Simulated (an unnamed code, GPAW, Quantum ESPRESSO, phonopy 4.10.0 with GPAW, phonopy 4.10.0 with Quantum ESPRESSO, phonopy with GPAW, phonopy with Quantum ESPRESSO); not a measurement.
## Rb3TeBr (Pm-3m): converging finite-displacement phonons

Aim: how the phonons of Rb3TeBr (Pm-3m) from displaced cells move with one setting.

Calculated with Quantum ESPRESSO 7.5; DFT PBE, scalar-relativistic, plane waves, JTH PAW pseudopotentials (first level).

The structure was built from a prototype and need not be the compound's stable phase.

## (1) Set-up

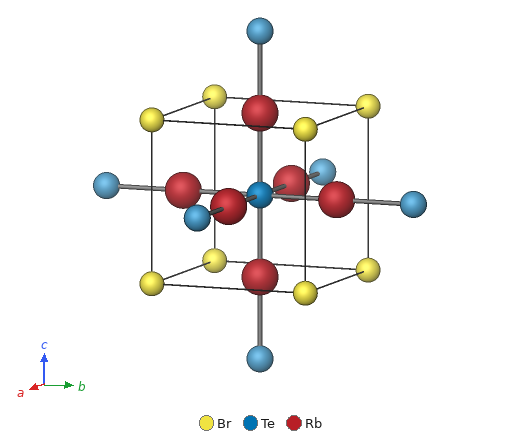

Start, viewed slightly off an axis; bromine yellow, tellurium blue, rubidium red. Some periodic images of atoms are drawn too.

## (2) A first look

A cheap run with smearing and empty bands tells whether the crystal has a gap, which sets the smearing width and the k meshes later on.

This step: DFT PBE, scalar-relativistic, plane waves, PAW; PAW set soft_1 (unnamed code).

Input file input.yaml:

```yaml
crystal:
  lattice:
    - [7.087, 0.0, 0.0]
    - [0.0, 7.087, 0.0]
    - [0.0, 0.0, 7.087]
  atoms:
    - { symbol: Br, position: [0.0, 0.0, 0.0] }
    - { symbol: Te, position: [0.5, 0.5, 0.5] }
    - { symbol: Rb, position: [0.5, 0.5, 0.0] }
    - { symbol: Rb, position: [0.5, 0.0, 0.5] }
    - { symbol: Rb, position: [0.0, 0.5, 0.5] }
kpoints:
  mp_grid: { grid: [4, 4, 4] }
hamiltonian:
  xc: pbe
  pseudopotentials: { kind: paw, paw: { folder: soft_1 } }
scf:
  occupations: { method: gaussian, width: 0.1 }
output:
  forces: true
  stress: true
  eigenvalues: true
```

Run with:

```sh
$ dft run input.yaml --threads 2 --pin off --max-ram 5120MiB --backend cpu --events-out ev --progress --plain --runs-dir out
```

Numbers of over 12 decimals in the logs are rounded to 6 here.

Output:

```text
Engine: dft, aarch64-unknown-linux-gnu
Pseudopotentials: kind: paw
Pseudopotential: Br, paw, valence charge 7, recommended cutoff 420 eV (normal), soft_1/Br.paw
Pseudopotential: Te, paw, valence charge 16, recommended cutoff 420 eV (normal), soft_1/Te.paw
Pseudopotential: Rb, paw, valence charge 9, recommended cutoff 420 eV (normal), soft_1/Rb.paw
Functional definition: PBE
  parameter kappa = 0.804
  parameter beta = 0.066725
  exchange = pbe_x(kappa = kappa, mu = beta*pi^2/3)
  correlation = pbe_c(beta = beta)
Crystal: 5 atoms, lattice volume = 355.949 Å³
Basis set: ecut = 420 eV, 6979 PW (Γ), exchange–correlation on 96×96×96 points (8 copies of the dense FFT grid, shifted against one another)
Bands: 30, of which v1, the nominal top of the filled ones, is band 25 counted from 1 (24 counted from 0)
Symmetry: 48 space group operations
Space group: Pm-3m (ITA 221), of the structure as read, at distance tolerance 7.1e-5 Å
[...]
--- Forces (eV/Å), atoms counted from 1 ---
  atom   1  Br    -0.00000000     0.00000000     0.00000000
  atom   2  Te     0.00000000    -0.00000000    -0.00000000
  atom   3  Rb    -0.00000000    -0.00000000     0.00000000
  atom   4  Rb    -0.00000000    -0.00000000    -0.00000000
  atom   5  Rb     0.00000000     0.00000000    -0.00000000
  max |Σ_I F_I| component: 3.28e-29 eV/Å
--- Stress (GPa, compression-positive) ---
       -0.467684       0.000000       0.000000
        0.000000      -0.467684       0.000000
        0.000000       0.000000      -0.467684
  P = ⅓ Tr σ = -0.4677 GPa (-4.677 kbar)
--- Band table (eV; the first three rows and the last of 10) ---
  k-point 0: bands = [... 21 lower, -0.3319, 0.7112, 0.7112, 0.7112, 2.2989, 4.1866, 4.1866, 4.7595, ... 1 higher]
  k-point 1: bands = [... 21 lower, -0.3308, 0.3686, 0.6822, 0.6822, 2.6701, 4.1586, 4.4375, 4.8476, ... 1 higher]
  k-point 2: bands = [... 21 lower, -0.3295, 0.0864, 0.6540, 0.6540, 3.3856, 3.5423, 4.9596, 4.9960, ... 1 higher]
  k-point 9: bands = [... 21 lower, -0.3620, 0.0276, 0.0276, 0.0276, 4.6198, 4.7205, 4.7205, 4.7205, ... 1 higher]
[key lines of the parts left out:]
SCF converged after 10 iterations
Free energy (F): -19570.666388 eV
Fermi energy:    1.508592 eV
```

Elapsed: 3.3 s, on 2 threads of Arm Neoverse V1, shared host; peak memory 0.53 GiB.

Worked out from the results:

| Property | Result |
| --- | --- |
| pressure | -0.4677 GPa |
| gap on the k-mesh | 1.588 eV |
| volume per atom | 71.19 Å³ |

A gap of 1.6 eV opens on this mesh, so the crystal is taken as an insulator; the start stands at -0.47 GPa.

## (3) The level's own cell, Quantum ESPRESSO PBE

A level has its own equilibrium cell, which is sought here; levels that aren't relaxed below take the first one's cell. Plane waves with JTH PAW potentials: the basis doesn't move with the atoms and converges with the cutoff.

This step: DFT PBE, scalar-relativistic, plane waves, JTH PAW pseudopotentials (Quantum ESPRESSO 7.5).

Input file relax.py:

```python
import os
import numpy as np
from ase.io import read, write
from ase.calculators.espresso import Espresso, EspressoProfile
from ase.constraints import FixSymmetry
from ase.optimize import BFGS
from ase.filters import FrechetCellFilter

def calculator(label):
    return Espresso(profile=EspressoProfile(command='mpirun -n 2 pw.x -nk 2', pseudo_dir=os.path.abspath('pseudo')), directory=label,
                    pseudopotentials={'Br': 'Br.upf', 'Te': 'Te.upf', 'Rb': 'Rb.upf'}, kpts=(4, 4, 4),
                    input_data=dict(ecutwfc=54.0, ecutrho=270.0, occupations='smearing', smearing='gaussian', degauss=0.002, conv_thr=1e-10,
                                    mixing_beta=0.7, electron_maxstep=200, tprnfor=True, tstress=True))

atoms = read('POSCAR')
atoms.set_constraint(FixSymmetry(atoms, symprec=1e-3))
atoms.calc = calculator('relax')
opt = BFGS(FrechetCellFilter(atoms), trajectory='relax.traj')
if not opt.run(fmax=0.002, steps=80):
    raise RuntimeError('relaxation not converged')
print('cell', atoms.cell.cellpar().round(4), 'volume per atom', round(atoms.get_volume() / len(atoms), 4))
```

Input file POSCAR:

```
Br Te Rb
 1.0000000000000000
     7.0869999999999997    0.0000000000000000    0.0000000000000000
     0.0000000000000000    7.0869999999999997    0.0000000000000000
     0.0000000000000000    0.0000000000000000    7.0869999999999997
 Br  Te  Rb 
   1   1   3
Direct
  0.0000000000000000  0.0000000000000000  0.0000000000000000
  0.5000000000000000  0.5000000000000000  0.5000000000000000
  0.5000000000000000  0.5000000000000000  0.0000000000000000
  0.5000000000000000  0.0000000000000000  0.5000000000000000
  0.0000000000000000  0.5000000000000000  0.5000000000000000
```

Run with:

```sh
$ python relax.py
```

Output:

```text
[clock times left out]
Step          Energy          fmax
BFGS:    0   -17512.295661        0.174651
BFGS:    1   -17512.296851        0.170931
BFGS:    2   -17512.328627        0.023945
BFGS:    3   -17512.328571        0.001167
cell [ 6.9424  6.9424  6.9424 90.     90.     90.    ] volume per atom 66.9217
```

Step by step:

```csv
step,energy less that of the first step (eV),volume (Å³)
1,0.0000,355.95
2,-0.0012,355.42
3,-0.0330,331.79
4,-0.0329,334.61
```

```csv
"conventional cell, symmetrised",before,after,change
a (Å),7.087,6.942,-2.0 %
b (Å),7.087,6.942,-2.0 %
c (Å),7.087,6.942,-2.0 %
volume (Å³/atom),71.19,66.92,-6.0 %
```

Final coordinates:

```
CELL_PARAMETERS angstrom
6.94244 0.00000 0.00000
0.00000 6.94244 0.00000
0.00000 0.00000 6.94244
ATOMIC_POSITIONS crystal
Br 0.00000 0.00000 0.00000
Te 0.50000 0.50000 0.50000
Rb 0.50000 0.50000 0.00000
Rb 0.50000 0.00000 0.50000
Rb 0.00000 0.50000 0.50000
```

Numbers from this step:

- volume per atom: 66.92 Å³

The cutoff is raised for this step, since the stress converges more slowly than the forces and a low one would shrink the cell.

## (4) Forces on displaced atoms, Quantum ESPRESSO PBE (own cell)

At the zone centre all cells move alike, so single atoms of the unit cell are moved, by 0.02 Å along the few directions that symmetry leaves unlike. A plane-wave run of another program serves as the yardstick of the series.

Input file forces.py:

```python
import os
import numpy as np
from ase.io import read, write
from ase.calculators.espresso import Espresso, EspressoProfile
from glob import glob

def calculator(label):
    return Espresso(profile=EspressoProfile(command='mpirun -n 2 pw.x -nk 2', pseudo_dir=os.path.abspath('pseudo')), directory=label,
                    pseudopotentials={'Br': 'Br.upf', 'Te': 'Te.upf', 'Rb': 'Rb.upf'}, kpts=(4, 4, 4),
                    input_data=dict(ecutwfc=40.0, ecutrho=200.0, occupations='smearing', smearing='gaussian', degauss=0.002, conv_thr=1e-10,
                                    mixing_beta=0.7, electron_maxstep=200, tprnfor=True, tstress=False))

forces = []
for name in sorted(glob('POSCAR-*')):
    atoms = read(name, format='vasp')
    atoms.calc = calculator(name.replace('POSCAR', 'disp'))
    forces.append(atoms.get_forces())
    print(name, 'energy', round(atoms.get_potential_energy(), 6), 'eV  largest force', round(float(abs(forces[-1]).max()), 5), 'eV/A', flush=True)
np.save('forces.npy', np.array(forces))
```

Input file POSCAR:

```
Br Te Rb
 1.0000000000000000
     6.9424413000000014    0.0000000000000000    0.0000000000000000
     0.0000000000000000    6.9424413000000014    0.0000000000000000
     0.0000000000000000    0.0000000000000000    6.9424413000000014
 Br  Te  Rb 
   1   1   3
Direct
  0.0000000000000000  0.0000000000000000  0.0000000000000000
  0.4999999999999999  0.4999999999999999  0.4999999999999999
  0.4999999999999999  0.4999999999999999  0.0000000000000000
  0.4999999999999999  0.0000000000000000  0.4999999999999999
  0.0000000000000000  0.4999999999999999  0.4999999999999999
```

Input file displace.py:

```python
import phonopy
from phonopy.interface.calculator import read_crystal_structure, write_supercells_with_displacements

cell, info = read_crystal_structure('POSCAR', interface_mode='vasp')
ph = phonopy.Phonopy(cell, supercell_matrix=[1, 1, 1], primitive_matrix='P')
ph.generate_displacements(distance=0.02)
write_supercells_with_displacements('vasp', ph.supercell, ph.supercells_with_displacements)
ph.save('phonopy_disp.yaml')
print(len(ph.supercells_with_displacements), 'displaced supercells of', len(ph.supercell), 'atoms')
```

Run with:

```sh
$ python displace.py
$ python forces.py
```

Output:

```text
POSCAR-001 energy -17512.332934 eV  largest force 0.00842 eV/A
POSCAR-002 energy -17512.332289 eV  largest force 0.05397 eV/A
POSCAR-003 energy -17512.33252 eV  largest force 0.0445 eV/A
```

The largest force components lie between 0.0084 and 0.054 eV/Å. The forces are taken at 40 Ry, well under the cutoff of the relaxation, so they carry a larger basis error.

## (5) Force constants by phonopy, Quantum ESPRESSO PBE (own cell)

Forces over shifts give the constants, symmetry fills in the rest, and the drift of the forces is removed so that the acoustic modes vanish at Γ.

Input file phonons.py:

```python
import numpy as np
import phonopy

ph = phonopy.load('phonopy_disp.yaml', produce_fc=False, is_nac=False)
f = np.load('forces.npy')
ph.forces = f - f.mean(axis=1, keepdims=True)
ph.produce_force_constants()
ph.symmetrize_force_constants()
ph.run_qpoints([[0, 0, 0]])
print('THz', np.round(ph.qpoints.frequencies[0], 3))
ph.set_irreps([0, 0, 0], degeneracy_tolerance=0.05)
ph.show_irreps()
```

Run with:

```sh
$ python phonons.py
```

Output:

```text
THz [-1.483 -1.483 -1.483 -0.565 -0.565 -0.565 -0.    -0.    -0.     1.295
  1.295  1.295  3.645  3.645  3.645]

-------------------------------
  Irreducible representations
-------------------------------
q-point: [0. 0. 0.]
Point group: m-3m
Point group at q-point: m-3m

Original rotation matrices:

     1         2         3         4         5         6
 --------  --------  --------  --------  --------  --------
  1  0  0  -1  0  0   0 -1  0   0  1  0  -1  0  0   1  0  0
  0  1  0   0 -1  0   1  0  0  -1  0  0   0 -1  0   0  1  0
  0  0  1   0  0 -1   0  0  1   0  0 -1   0  0  1   0  0 -1

     7         8         9        10        11        12
 --------  --------  --------  --------  --------  --------
  0  1  0   0 -1  0   1  0  0  -1  0  0   0 -1  0   0  1  0
 -1  0  0   1  0  0   0 -1  0   0  1  0  -1  0  0   1  0  0
  0  0  1   0  0 -1   0  0 -1   0  0  1   0  0 -1   0  0  1

    13        14        15        16        17        18
 --------  --------  --------  --------  --------  --------
 -1  0  0   1  0  0   0  1  0   0 -1  0   0  0  1   0  0 -1
  0  1  0   0 -1  0   1  0  0  -1  0  0   1  0  0  -1  0  0
  0  0 -1   0  0  1   0  0 -1   0  0  1   0  1  0   0 -1  0

    19        20        21        22        23        24
 --------  --------  --------  --------  --------  --------
  0  0  1   0  0 -1   0  0  1   0  0 -1   0  0  1   0  0 -1
  0 -1  0   0  1  0  -1  0  0   1  0  0   0  1  0   0 -1  0
  1  0  0  -1  0  0   0 -1  0   0  1  0  -1  0  0   1  0  0

    25        26        27        28        29        30
 --------  --------  --------  --------  --------  --------
  0  0 -1   0  0  1   0  0 -1   0  0  1   0  0 -1   0  0  1
  1  0  0  -1  0  0   0 -1  0   0  1  0  -1  0  0   1  0  0
  0 -1  0   0  1  0  -1  0  0   1  0  0   0  1  0   0 -1  0

    31        32        33        34        35        36
 --------  --------  --------  --------  --------  --------
  0  0 -1   0  0  1   0  1  0   0 -1  0   1  0  0  -1  0  0
[...]
37        38        39        40        41        42
 --------  --------  --------  --------  --------  --------
[...]
43        44        45        46        47        48
 --------  --------  --------  --------  --------  --------
[...]
Transformation matrix:

 1.000  0.000  0.000
 0.000  1.000  0.000
 0.000  0.000  1.000

Rotation matrices after transformation matrix:

     E         i        C4        S4       C4^2       sgh
 --------  --------  --------  --------  --------  --------
[...]
C4        S4       C4^2       sgh       C2        sgd
 --------  --------  --------  --------  --------  --------
[...]
C4^2       sgh       C2        sgd       C3        S6
 --------  --------  --------  --------  --------  --------
[...]
C2        sgd       C3        S6        C4        S4
 --------  --------  --------  --------  --------  --------
[...]
C3        S6        C2        sgd       C3        S6
 --------  --------  --------  --------  --------  --------
[...]
C4        S4        C3        S6        C4        S4
 --------  --------  --------  --------  --------  --------
[...]
0  1  0   0 -1  0   0  0  1   0  0 -1   0  0  1   0  0 -1
  1  0  0  -1  0  0   1  0  0  -1  0  0   0 -1  0   0  1  0

    C3        S6        C2        sgd       C3        S6
 --------  --------  --------  --------  --------  --------
  0 -1  0   0  1  0  -1  0  0   1  0  0   0 -1  0   0  1  0
  0  0  1   0  0 -1   0  0  1   0  0 -1   0  0 -1   0  0  1
 -1  0  0   1  0  0   0  1  0   0 -1  0   1  0  0  -1  0  0

    C2        sgd       C3        S6        C4        S4
 --------  --------  --------  --------  --------  --------
 -1  0  0   1  0  0   0  1  0   0 -1  0   1  0  0  -1  0  0
  0  0 -1   0  0  1   0  0 -1   0  0  1   0  0 -1   0  0  1
  0 -1  0   0  1  0  -1  0  0   1  0  0   0  1  0   0 -1  0

Character table:

  1 (  -1.483): T1u
    ( 3,   0.0) ( 3, 180.0) ( 1,   0.0) ( 1, 180.0) ( 1, 180.0) ( 1,   0.0)
    ( 1,   0.0) ( 1, 180.0) ( 1, 180.0) ( 1,   0.0) ( 1, 180.0) ( 1,   0.0)
    ( 1, 180.0) ( 1,   0.0) ( 1, 180.0) ( 1,   0.0) ( 0,   0.0) ( 0,   0.0)
    ( 1, 180.0) ( 1,   0.0) ( 0,   0.0) ( 0,   0.0) ( 1,   0.0) ( 1, 180.0)
    ( 0,   0.0) ( 0,   0.0) ( 1, 180.0) ( 1,   0.0) ( 0,   0.0) ( 0,   0.0)
    ( 1,   0.0) ( 1, 180.0) ( 0,   0.0) ( 0,   0.0) ( 1,   0.0) ( 1, 180.0)
    ( 0,   0.0) ( 0,   0.0) ( 1, 180.0) ( 1,   0.0) ( 0,   0.0) ( 0,   0.0)
    ( 1, 180.0) ( 1,   0.0) ( 0,   0.0) ( 0,   0.0) ( 1,   0.0) ( 1, 180.0)

  4 (  -0.565): T2u
    ( 3,   0.0) ( 3, 180.0) ( 1, 180.0) ( 1,   0.0) ( 1, 180.0) ( 1,   0.0)
    ( 1, 180.0) ( 1,   0.0) ( 1, 180.0) ( 1,   0.0) ( 1,   0.0) ( 1, 180.0)
    ( 1, 180.0) ( 1,   0.0) ( 1,   0.0) ( 1, 180.0) ( 0,   0.0) ( 0,   0.0)
    ( 1,   0.0) ( 1, 180.0) ( 0,   0.0) ( 0,   0.0) ( 1, 180.0) ( 1,   0.0)
    ( 0,   0.0) ( 0,   0.0) ( 1,   0.0) ( 1, 180.0) ( 0,   0.0) ( 0,   0.0)
    ( 1, 180.0) ( 1,   0.0) ( 0,   0.0) ( 0,   0.0) ( 1, 180.0) ( 1,   0.0)
    ( 0,   0.0) ( 0,   0.0) ( 1,   0.0) ( 1, 180.0) ( 0,   0.0) ( 0,   0.0)
    ( 1,   0.0) ( 1, 180.0) ( 0,   0.0) ( 0,   0.0) ( 1, 180.0) ( 1,   0.0)

  7 (  -0.000): T1u
[...]
10 (   1.295): T1u
[...]
13 (   3.645): T1u
    ( 3,   0.0) ( 3, 180.0) ( 1,   0.0) ( 1, 180.0) ( 1, 180.0) ( 1,   0.0)
    ( 1,   0.0) ( 1, 180.0) ( 1, 180.0) ( 1,   0.0) ( 1, 180.0) ( 1,   0.0)
    ( 1, 180.0) ( 1,   0.0) ( 1, 180.0) ( 1,   0.0) ( 0,   0.0) ( 0,   0.0)
    ( 1, 180.0) ( 1,   0.0) ( 0,   0.0) ( 0,   0.0) ( 1,   0.0) ( 1, 180.0)
    ( 0,   0.0) ( 0,   0.0) ( 1, 180.0) ( 1,   0.0) ( 0,   0.0) ( 0,   0.0)
    ( 1,   0.0) ( 1, 180.0) ( 0,   0.0) ( 0,   0.0) ( 1,   0.0) ( 1, 180.0)
    ( 0,   0.0) ( 0,   0.0) ( 1, 180.0) ( 1,   0.0) ( 0,   0.0) ( 0,   0.0)
    ( 1, 180.0) ( 1,   0.0) ( 0,   0.0) ( 0,   0.0) ( 1,   0.0) ( 1, 180.0)
```

Numbers from this step:

* highest optical zone-centre mode (no LO-TO term): 121.6 cm⁻¹
* lowest optical zone-centre mode: -49.46 cm⁻¹

No LO-TO term; unit eigenvectors of the mass-weighted matrix. The modes at Γ (shares of kinetic energy by element, %) (negative means imaginary):

```csv
mode,frequency (cm⁻¹),symmetry,Br %,Te %,Rb %
1,-49.5,T1u,67,0,33
2,-49.5,T1u,67,0,33
3,-49.5,T1u,67,0,33
4,-18.8,T2u,0,0,100
5,-18.8,T2u,0,0,100
6,-18.8,T2u,0,0,100
7,0.0,T1u,17,28,55
8,0.0,T1u,17,28,55
9,0.0,T1u,17,28,55
10,43.2,T1u,16,38,46
11,43.2,T1u,16,38,46
12,43.2,T1u,16,38,46
13,121.6,T1u,0,34,66
14,121.6,T1u,0,34,66
15,121.6,T1u,0,34,66
```

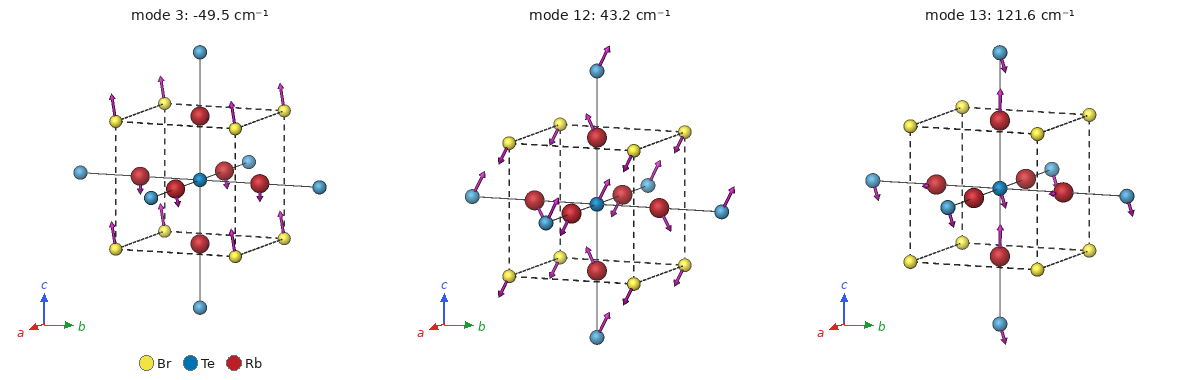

Displacement patterns of modes 3, 12 and 13 at Γ; arrows are exaggerated. Some periodic images of atoms are drawn too.

The lowest optical mode at Γ is imaginary, 49i cm⁻¹.

## (6) Forces on displaced atoms, k mesh 5×5×5

Forces are sums over the zone, so the k mesh is scanned at a fixed cell. Plane waves don't move with the atoms and converge with the cutoff; the PAW setups add fixed atomic parts.

This step: DFT PBE, scalar-relativistic, plane waves, GPAW PAW setups (GPAW 26.7.0).

Input file forces.py:

```python
import os
import numpy as np
from ase.io import read, write
from gpaw import GPAW, PW, FermiDirac
from glob import glob
from ase.parallel import parprint, world

def calculator(label):
    return GPAW(mode=PW(500), xc='PBE', kpts={'size': (5, 5, 5), 'gamma': True}, occupations=FermiDirac(0.01),
                convergence={'forces': 1e-4, 'density': 1e-7}, maxiter=200, txt=label + '.txt')

forces = []
for name in sorted(glob('POSCAR-*')):
    atoms = read(name, format='vasp')
    atoms.calc = calculator(name.replace('POSCAR', 'disp'))
    forces.append(atoms.get_forces())
    parprint(name, 'energy', round(atoms.get_potential_energy(), 6), 'eV  largest force', round(float(abs(forces[-1]).max()), 5), 'eV/A', flush=True)
if world.rank == 0:
    np.save('forces.npy', np.array(forces))
```

POSCAR is that of step 4.

displace.py is that of step 4.

Run with:

```sh
$ python displace.py
$ mpirun -n 2 gpaw python forces.py
```

Output:

```text
POSCAR-001 energy -12.888017 eV  largest force 0.00556 eV/A
POSCAR-002 energy -12.887448 eV  largest force 0.05271 eV/A
POSCAR-003 energy -12.887685 eV  largest force 0.04258 eV/A
```

The largest force components lie between 0.0056 and 0.053 eV/Å.

## (7) Force constants by phonopy, k mesh 5×5×5

phonons.py is that of step 5.

Run with:

```sh
$ python phonons.py
```

Output:

```text
THz [-1.267 -1.267 -1.267 -0.703 -0.703 -0.703  0.     0.     0.     1.297
  1.297  1.297  3.578  3.578  3.578]

-------------------------------
  Irreducible representations
-------------------------------
q-point: [0. 0. 0.]
Point group: m-3m
Point group at q-point: m-3m

Original rotation matrices:

     1         2         3         4         5         6
 --------  --------  --------  --------  --------  --------
  1  0  0  -1  0  0   0 -1  0   0  1  0  -1  0  0   1  0  0
  0  1  0   0 -1  0   1  0  0  -1  0  0   0 -1  0   0  1  0
  0  0  1   0  0 -1   0  0  1   0  0 -1   0  0  1   0  0 -1

     7         8         9        10        11        12
 --------  --------  --------  --------  --------  --------
[...]
13        14        15        16        17        18
 --------  --------  --------  --------  --------  --------
[...]
37        38        39        40        41        42
[...]
43        44        45        46        47        48
[...]
Transformation matrix:

 1.000  0.000  0.000
 0.000  1.000  0.000
[...]
C2        sgd       C3        S6        C4        S4
[...]
C3        S6        C2        sgd       C3        S6
[...]
C4        S4        C3        S6        C4        S4
[...]
C3        S6        C2        sgd       C3        S6
 --------  --------  --------  --------  --------  --------
[...]
C2        sgd       C3        S6        C4        S4
 --------  --------  --------  --------  --------  --------
[...]
0  0 -1   0  0  1   0  0 -1   0  0  1   0  0 -1   0  0  1
  0 -1  0   0  1  0  -1  0  0   1  0  0   0  1  0   0 -1  0

Character table:

  1 (  -1.267): T1u
    ( 3,   0.0) ( 3, 180.0) ( 1,   0.0) ( 1, 180.0) ( 1, 180.0) ( 1,   0.0)
    ( 1,   0.0) ( 1, 180.0) ( 1, 180.0) ( 1,   0.0) ( 1, 180.0) ( 1,   0.0)
    ( 1, 180.0) ( 1,   0.0) ( 1, 180.0) ( 1,   0.0) ( 0,   0.0) ( 0,   0.0)
[...]
4 (  -0.703): T2u
[...]
7 (  -0.000): T1u
[...]
10 (   1.297): T1u
[...]
13 (   3.578): T1u
[...]
( 0,   0.0) ( 0,   0.0) ( 1, 180.0) ( 1,   0.0) ( 0,   0.0) ( 0,   0.0)
    ( 1, 180.0) ( 1,   0.0) ( 0,   0.0) ( 0,   0.0) ( 1,   0.0) ( 1, 180.0)
```

The highest optical mode goes from 121.6 cm⁻¹ in the first run to 119.4 cm⁻¹ in the same cell.

(Part 1 of 2 ends here.)

[Host names and launcher messages were left out of these logs when they were recorded.]

[Logs are printed without paths, hosts, clocks, repeated set-up lines and the standing remarks that a program may print on its own settings, such as how far it seeks lower states.]

[Hosts, paths, dates, database ids (printed as entryN), source tags and the programs' standing remarks are cut or masked in the printed files.]
